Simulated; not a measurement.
# Dielectric response of MgF2 (110) films, part 4 of 6

Aim: the electronic and static ε of rutile MgF2 (110) from films of several thicknesses in a field.

Plane-wave DFT, PBE, built-in PAW (the session's first sound run).

So far, equivalent conductor thickness p/(ε₀AE) (Å): step 6 (response with the atoms held, 12 atoms, units 2) 3.65; step 9 (ions relaxed) 5.82; step 14 (18 atoms, units 3) 5.29.

### 18. Single point, 24 atoms, units 4, field -0.05 V/Å

The input, input.yaml:

```yaml
crystal:
  lattice:
    - [3.052, 0.0, 0.0]
    - [0.0, 6.54073773, 0.0]
    - [0.0, 0.0, 30.388157253]
  atoms:
    - { symbol: F, position: [0.0, 0.5, 0.2899389905] }
    - { symbol: Mg, position: [0.0, 0.0, 0.3403531116] }
    - { symbol: Mg, position: [0.5, 0.5, 0.3275359768] }
    - { symbol: F, position: [0.5, 0.8117612014, 0.3317650494] }
    - { symbol: F, position: [0.5, 0.1882387986, 0.3317650494] }
    - { symbol: F, position: [0.0, 0.5, 0.3757821437] }
    - { symbol: F, position: [0.0, 0.0, 0.4043520886] }
    - { symbol: Mg, position: [0.0, 0.5, 0.4412131926] }
    - { symbol: Mg, position: [0.5, 0.0, 0.4486904309] }
    - { symbol: F, position: [0.5, 0.3019562212, 0.4442071177] }
    - { symbol: F, position: [0.5, 0.6980437788, 0.4442071177] }
    - { symbol: F, position: [0.0, 0.0, 0.4909557139] }
    - { symbol: F, position: [0.0, 0.5, 0.5090442864] }
    - { symbol: Mg, position: [0.0, 0.0, 0.5587868068] }
    - { symbol: Mg, position: [0.5, 0.5, 0.5513095687] }
    - { symbol: F, position: [0.5, 0.8019562214, 0.555792883] }
    - { symbol: F, position: [0.5, 0.1980437786, 0.555792883] }
    - { symbol: F, position: [0.0, 0.5, 0.5956479116] }
    - { symbol: F, position: [0.0, 0.0, 0.6242178567] }
    - { symbol: Mg, position: [0.0, 0.5, 0.6596468876] }
    - { symbol: Mg, position: [0.5, 0.0, 0.6724640226] }
    - { symbol: F, position: [0.5, 0.311761202, 0.6682349506] }
    - { symbol: F, position: [0.5, 0.688238798, 0.6682349506] }
    - { symbol: F, position: [0.0, 0.0, 0.7100610095] }
kpoints:
  mp_grid: { grid: [8, 4, 1] }
hamiltonian:
  xc: pbe
scf:
  occupations: { method: fixed }
  convergence: { dr2_threshold: 1.0e-10 }
efield:
  axis: 3
  dipole_correction: true
  ramp_position: 0.97
  ramp_width: 0.06
  amplitude: -0.05
output:
  write_potential: true
  write_density: true
  volumetric_format: npy
```

The run is started by

```console
dft run input.yaml --threads 4 --pin off --max-ram 16384MiB --backend cpu --events-out ev --progress --plain --runs-dir out
```

Numbers of over 12 decimals in the logs are rounded to 6 here.

The log of the run:

```text
[...]
Crystal: 24 atoms, lattice volume = 606.618 Å³
Basis set: ecut = 420 eV, 11755 PW (Γ)
Bands: 120, of which v1, the nominal top of the filled ones, is band 96 counted from 1 (95 counted from 0)
Symmetry: 4 space group operations
k-points: 15 of 32
[...]
k-point 0: bands = [... 92 lower, -3.8995, -3.8488, -3.8181, -3.5378, 2.2788, 2.6279, 3.3982, 4.3396, ... 20 higher]
  k-point 1: bands = [... 92 lower, -3.8986, -3.8888, -3.8067, -3.5775, 2.6084, 2.9197, 3.6263, 4.5048, ... 20 higher]
  k-point 2: bands = [... 92 lower, -3.9306, -3.8978, -3.7936, -3.6193, 3.1430, 3.4149, 4.0179, 4.0771, ... 20 higher]
  k-point 14: bands = [... 92 lower, -3.9772, -3.8163, -3.6671, -3.4993, 6.1373, 6.4518, 7.3250, 7.5627, ... 20 higher]
[key lines of the parts left out:]
SCF converged after 12 iterations
Free energy (F): -28362.926311 eV
Fermi energy:    -3.483215 eV
Dipole field:    D = -0.011492 V/Å  (p = -0.038526 e·Å, saw-weighted, corrected)
```

It took 50 s on 4 threads of Arm Neoverse V1, shared host; peak memory 2.2 GiB.

The dipole is -0.0385 e·Å, and the gap on the mesh 5.762 eV.

### 19. Response with the atoms held, 24 atoms, units 4

This step: plane-wave DFT, PBE, built-in PAW; response to a field along the normal, atoms held.

Local field over the applied field, running mean. From the potentials at -0.05 and 0.05 V/Å; running mean over 3.27 Å, taken twice. Table of local field over applied field by z:

```csv
z (Å),local field over applied field
4,0.972
6,0.969
8,0.784
10,0.555
12,0.497
14,0.498
16,0.498
18,0.497
20,0.531
22,0.732
24,0.948
26,0.999
```

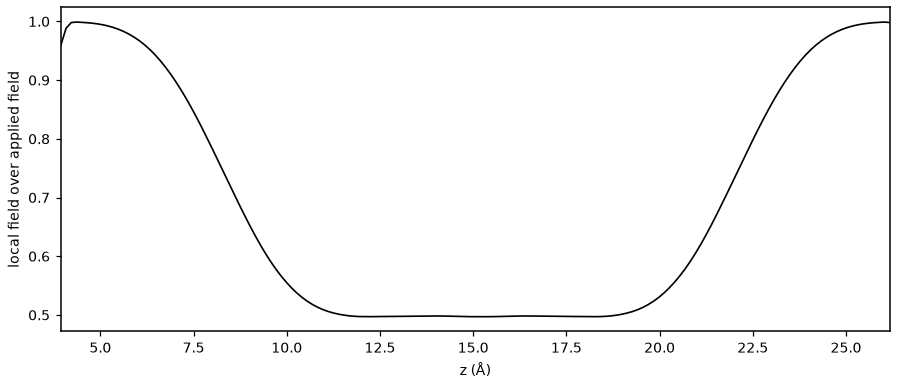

Local field over applied field against z.

The induced dipole is that of a conductor 6.98 Å thick.

### 20. Field on, atoms free, 24 atoms, units 4, field 0.05 V/Å

This step: plane-wave DFT, PBE, built-in PAW.

The same pair of relaxations in the field for this thickness.

input.yaml: that of step 18 with these lines changed.

```diff
@@ -42,3 +42,6 @@
   ramp_width: 0.06
-  amplitude: -0.05
+  amplitude: 0.05
+relax:
+  f_tol: 0.0006
+  max_steps: 70
 output:
```

The log of the run:

```text
[...]
Crystal: 24 atoms, lattice volume = 606.618 Å³
Basis set: ecut = 420 eV, 11755 PW (Γ), exchange–correlation on 48×90×432 points (8 copies of the dense FFT grid, shifted against one another)
Bands: 120, of which v1, the nominal top of the filled ones, is band 96 counted from 1 (95 counted from 0)
Symmetry: 4 space group operations
k-points: 15 of 32
[...]
- { symbol: Mg, position: [1.1072104808145678e-19, 0, 0.558854] }
    - { symbol: Mg, position: [0.500000, 0.5, 0.551397] }
[...]
- { symbol: F, position: [0, 0, 0.624192] }
    - { symbol: Mg, position: [1.5359237216057759e-19, 0.5, 0.659740] }
    - { symbol: Mg, position: [0.500000, 0, 0.672524] }
    - { symbol: F, position: [0.500000, 0.311731, 0.668185] }
    - { symbol: F, position: [0.500000, 0.688269, 0.668185] }
    - { symbol: F, position: [0, 0, 0.710031] }
[key lines of the parts left out:]
SCF converged after 5 iterations
Free energy (F): -28362.926974 eV
Fermi energy:    -3.591122 eV
Dipole field:    D = 0.018858 V/Å  (p = 0.063218 e·Å, saw-weighted, corrected)
```

It took 2.1 min on 4 threads; peak memory 1.9 GiB; 8.4 min of CPU time.

No atom moved by 0.005 Å in the relaxation.

The relaxation took 5 steps and lowered the energy by 6.2e-4 eV; the largest force on the free atoms ends at 2.6e-4 eV/Å.

The dipole is 0.0632 e·Å, and the gap on the mesh 5.904 eV.

### 21. Field on, atoms free, 24 atoms, units 4, field -0.05 V/Å

The opposite sign, again from the field-free geometry; the difference of the two cancels what relaxes without a field.

input.yaml: that of step 20 with these lines changed.

```diff
@@ -42,3 +42,3 @@
   ramp_width: 0.06
-  amplitude: 0.05
+  amplitude: -0.05
 relax:
```

The log of the run:

```text
[...]
Crystal: 24 atoms, lattice volume = 606.618 Å³
Basis set: ecut = 420 eV, 11755 PW (Γ), exchange–correlation on 48×90×432 points (8 copies of the dense FFT grid, shifted against one another)
Bands: 120, of which v1, the nominal top of the filled ones, is band 96 counted from 1 (95 counted from 0)
Symmetry: 4 space group operations
k-points: 15 of 32
[...]
- { symbol: Mg, position: [-1.0087826147393192e-19, 0, 0.558726] }
    - { symbol: Mg, position: [0.500000, 0.5, 0.551232] }
[...]
- { symbol: F, position: [0, 0, 0.624251] }
    - { symbol: Mg, position: [-1.424922422923417e-19, 0.5, 0.659561] }
    - { symbol: Mg, position: [0.500000, 0, 0.672410] }
    - { symbol: F, position: [0.500000, 0.311795, 0.668295] }
    - { symbol: F, position: [0.500000, 0.688205, 0.668295] }
    - { symbol: F, position: [0, 0, 0.710098] }
[key lines of the parts left out:]
SCF converged after 5 iterations
Free energy (F): -28362.926974 eV
Fermi energy:    -3.591123 eV
Dipole field:    D = -0.018858 V/Å  (p = -0.063218 e·Å, saw-weighted, corrected)
```

The job ended after 2.1 min (4 threads; peak memory 1.9 GiB; 8.5 min of CPU time).

No atom moved by 0.005 Å in the relaxation.

The relaxation took 5 steps and lowered the energy by 6.2e-4 eV; the largest force on the free atoms ends at 2.6e-4 eV/Å.

The dipole is -0.0632 e·Å, and the gap on the mesh 5.904 eV.

### 22. Response with the atoms relaxed, 24 atoms, units 4

This step: plane-wave DFT, PBE, built-in PAW; response to a field along the normal, atoms relaxed.

This step gave:

```
equivalent conductor thickness p/(ε₀AE) : 11.46 Å
inner field over outer field            : 0.1666
local ε in the middle                   : 6.001
```

Local field over the applied field, running mean. From the potentials at -0.05 and 0.05 V/Å; running mean over 3.27 Å, taken twice. The local field over applied field by z:

```csv
z (Å),local field over applied field
4,0.977
6,0.966
8,0.662
10,0.240
12,0.159
14,0.167
16,0.165
18,0.158
20,0.193
22,0.575
24,0.943
26,0.999
```

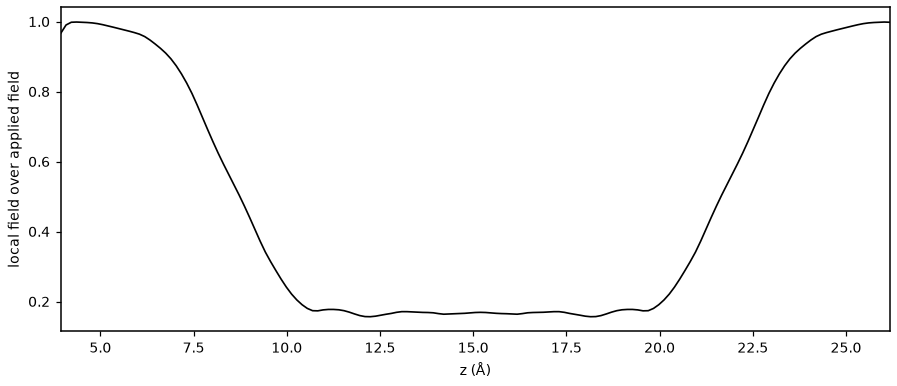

Local field over applied field against z.

The induced dipole is that of a conductor 11.46 Å thick.

### 23. Relaxing the film, 30 atoms, units 5

This step: plane-wave DFT, PBE, built-in PAW.

System of this step: MgF2 (110), 5 units. The cell holds 30 atoms: 20 F and 10 Mg. Its edges and angles: a = 3.052 Å, b = 6.541 Å, c = 33.659 Å, α = 90.0°, β = 90.0°, γ = 90.0°. It derives from MgF2 (rutile MgF2). Vacuum lies along c.

The next thickness, treated alike, so that differences show the interior and the faces cancel.

The input, input.yaml:

```yaml
crystal:
  lattice:
    - [3.052, 0.0, 0.0]
    - [0.0, 6.54073773, 0.0]
    - [0.0, 0.0, 33.658526116]
  atoms:
    - { symbol: F, position: [0.0, 0.5, 0.2673913875] }
    - { symbol: Mg, position: [0.0, 0.0, 0.3056736738] }
    - { symbol: Mg, position: [0.5, 0.5, 0.3056736738] }
    - { symbol: F, position: [0.5, 0.803, 0.3056736738] }
    - { symbol: F, position: [0.5, 0.197, 0.3056736738] }
    - { symbol: F, position: [0.0, 0.5, 0.34395596] }
    - { symbol: F, position: [0.0, 0.0, 0.3645545506] }
    - { symbol: Mg, position: [0.0, 0.5, 0.4028368369] }
    - { symbol: Mg, position: [0.5, 0.0, 0.4028368369] }
    - { symbol: F, position: [0.5, 0.303, 0.4028368369] }
    - { symbol: F, position: [0.5, 0.697, 0.4028368369] }
    - { symbol: F, position: [0.0, 0.0, 0.4411191232] }
    - { symbol: F, position: [0.0, 0.5, 0.4617177137] }
    - { symbol: Mg, position: [0.0, 0.0, 0.5] }
    - { symbol: Mg, position: [0.5, 0.5, 0.5] }
    - { symbol: F, position: [0.5, 0.803, 0.5] }
    - { symbol: F, position: [0.5, 0.197, 0.5] }
    - { symbol: F, position: [0.0, 0.5, 0.5382822863] }
    - { symbol: F, position: [0.0, 0.0, 0.5588808768] }
    - { symbol: Mg, position: [0.0, 0.5, 0.5971631631] }
    - { symbol: Mg, position: [0.5, 0.0, 0.5971631631] }
    - { symbol: F, position: [0.5, 0.303, 0.5971631631] }
    - { symbol: F, position: [0.5, 0.697, 0.5971631631] }
    - { symbol: F, position: [0.0, 0.0, 0.6354454494] }
    - { symbol: F, position: [0.0, 0.5, 0.65604404] }
    - { symbol: Mg, position: [0.0, 0.0, 0.6943263262] }
    - { symbol: Mg, position: [0.5, 0.5, 0.6943263262] }
    - { symbol: F, position: [0.5, 0.803, 0.6943263262] }
    - { symbol: F, position: [0.5, 0.197, 0.6943263262] }
    - { symbol: F, position: [0.0, 0.5, 0.7326086125] }
kpoints:
  mp_grid: { grid: [8, 4, 1] }
hamiltonian:
  xc: pbe
scf:
  occupations: { method: fixed }
  convergence: { dr2_threshold: 1.0e-09 }
efield:
  axis: 3
  dipole_correction: true
  ramp_position: 0.97
  ramp_width: 0.06
relax:
  f_tol: 0.003
  max_steps: 100
output:
  write_potential: true
  write_density: true
  volumetric_format: npy
```

The log of the run:

```text
[...]
Crystal: 30 atoms, lattice volume = 671.903 Å³
Basis set: ecut = 420 eV, 13039 PW (Γ), exchange–correlation on 48×90×450 points (8 copies of the dense FFT grid, shifted against one another)
Bands: 150, of which v1, the nominal top of the filled ones, is band 120 counted from 1 (119 counted from 0)
Symmetry: 4 space group operations
k-points: 15 of 32
[...]
- { symbol: F, position: [-2.8995966843278096e-18, 0.5, 0.660780] }
    - { symbol: Mg, position: [-3.331563105837131e-19, 0, 0.694871] }
    - { symbol: Mg, position: [0.500000, 0.5, 0.704340] }
    - { symbol: F, position: [0.500000, 0.811829, 0.701969] }
    - { symbol: F, position: [0.500000, 0.188171, 0.701969] }
    - { symbol: F, position: [-3.5334474682310744e-18, 0.5, 0.738380] }
[key lines of the parts left out:]
SCF converged after 6 iterations
Free energy (F): -35453.977442 eV
Fermi energy:    -2.903738 eV
Dipole field:    D = -0.000000 V/Å  (p = -0.000000 e·Å, saw-weighted, corrected)
Work function:   Φ+ = 8.8912 eV   Φ− = 8.8912 eV
```

Run time: 4.8 min. Hardware: 4 threads; peak memory 2.5 GiB; 19 min of CPU time.

Relaxation path:

```csv
step,energy less that of the first step (eV),largest force component (eV/Å)
1,0.0000,1.4015
2,-0.3065,1.2128
3,-0.5710,0.2585
4,-0.5897,0.0504
5,-0.5908,0.0184
6,-0.5908,0.0111
7,-0.5909,0.0010
```

Forces are held to the 4 operations that the run works with; a distortion that breaks them can't arise in this run.

The atoms that moved most (Å):

```csv
atom,dx,dy,dz,length
Mg3,0.000,0.000,-0.337,0.337
Mg27,0.000,0.000,0.337,0.337
F29,0.000,-0.058,0.257,0.264
F28,0.000,0.058,0.257,0.264
F5,0.000,-0.058,-0.257,0.264
F4,0.000,0.058,-0.257,0.264
F30,0.000,0.000,0.194,0.194
F1,0.000,0.000,-0.194,0.194
```

Running mean over 3.27 Å of the planar mean; the ramp of the sawtooth is left out. The electron's electrostatic potential energy less the highest filled level by z:

```csv
z (Å),electron's electrostatic potential energy less the highest filled level (eV)
5.0,8.89
7.5,7.66
10.0,-0.462
12.5,-0.848
15.0,-0.568
17.5,-0.876
20.0,-0.942
22.5,-0.621
25.0,2.83
27.5,8.87
30.0,8.89
```

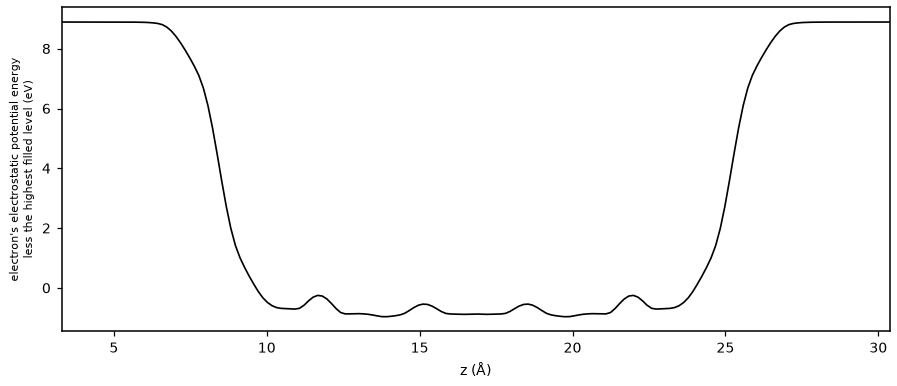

Electron's electrostatic potential energy less the highest filled level, plotted against z.

The relaxation took 7 steps and lowered the energy by 0.59 eV; the largest force on the free atoms ends at 0.0010 eV/Å.

The gap is 5.95 eV, with the valence edge 8.89 eV and the conduction edge 2.95 eV under the upper vacuum level.

### 24. The series together

Times are for 4 threads of Arm Neoverse V1, shared host. Results by setting:

```csv
no.,units,gap by band count (eV),"ionisation energy, upper face (eV)","electron affinity, upper face (eV)",time,memory (GiB)
1,2,6.068,9.185,3.117,53 s,0.99
2,3,5.860,8.801,2.941,91 s,1.4
3,4,5.960,8.974,3.014,3.3 min,1.9
4,5,5.945,8.891,2.946,4.8 min,2.5
```

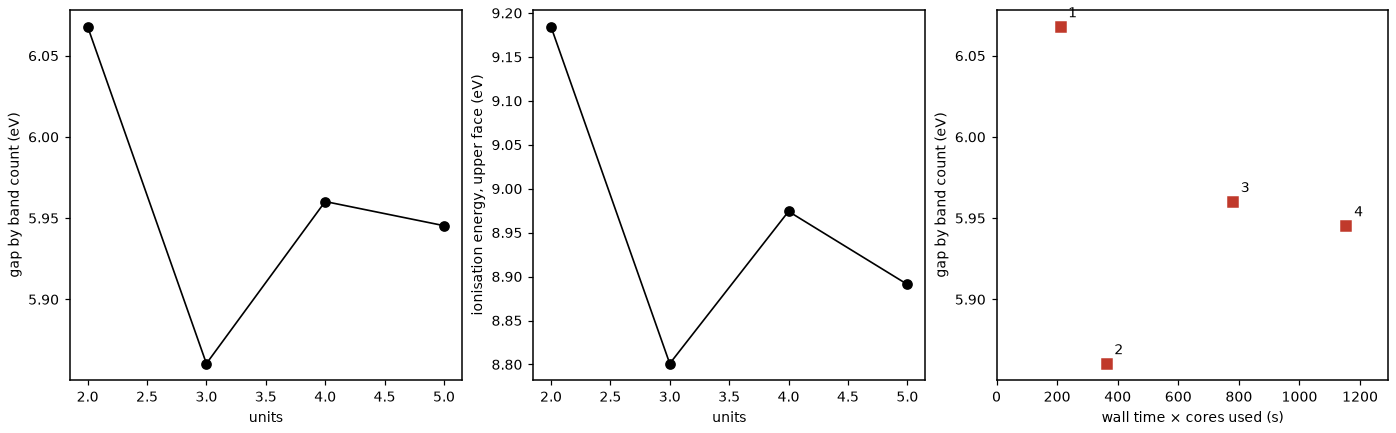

The series as plots; the last panel sets the first result against cost, with the runs numbered as in the table.

The valence density, planar mean (2) oscillates, so the rows of the table below give means over windows of 1.34 Å about each position, cut where the curve ends. Its maxima inside the range that stand out by 2 % of the span (Å: e/Å³): 8.8: 0.463, 10.1: 1.60, 11.5: 0.486, 12.4: 0.486, 13.7: 1.60, 15.1: 0.463. Its minima: 9.2: 0.259, 11.0: 0.369, 11.9: 0.289, 12.8: 0.369, 14.6: 0.259.

The runs together. Valence density, planar mean against z; means over each step:

```csv
z (Å),2 (e/Å³),3 (e/Å³),4 (e/Å³),5 (e/Å³)
6.03,5.8e-5,4.5e-5,6.1e-5,6.2e-5
7.37,0.00867,0.00586,0.00870,0.00896
8.71,0.287,0.281,0.293,0.300
10.05,1.10,1.16,1.16,1.16
11.39,0.427,0.406,0.406,0.411
12.73,0.584,0.598,0.670,0.690
14.07,0.940,0.959,0.865,0.855
15.41,0.236,0.457,0.489,0.463
16.75,0.00297,1.11,1.15,1.16
18.09,2.2e-5,0.384,0.419,0.441
19.43,0,0.0216,0.607,0.679
20.77,0,1.4e-4,0.931,0.868
22.11,0,0,0.189,0.432
23.45,0,0,0.00232,1.12
```

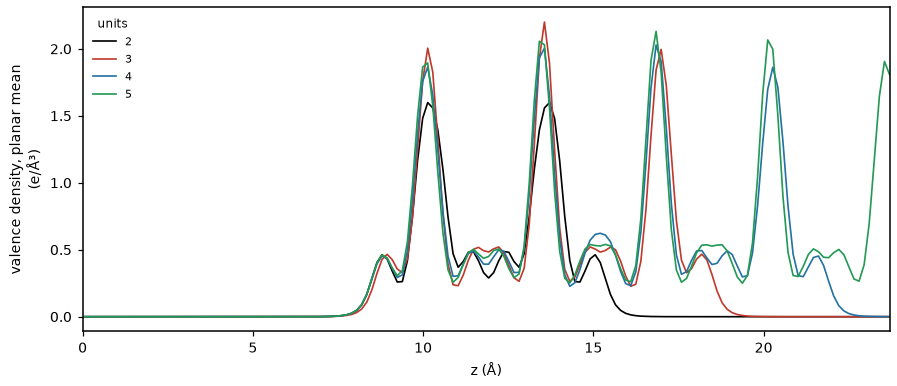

Valence density, planar mean, plotted against z.

(Continued in part 5 of 6.)

[Logs are printed without paths, hosts, clocks, repeated set-up lines and the standing remarks that a program may print on its own settings, such as how far it seeks lower states.]

[Hosts, paths, dates, database ids (printed as entryN), source tags and the programs' standing remarks are cut or masked in the printed files.]

[Maps of the electrostatic potential energy from the program leave out the sawtooth potential of an applied field or a dipole correction, so their vacuum need not be flat; planar profiles and work functions include it.]
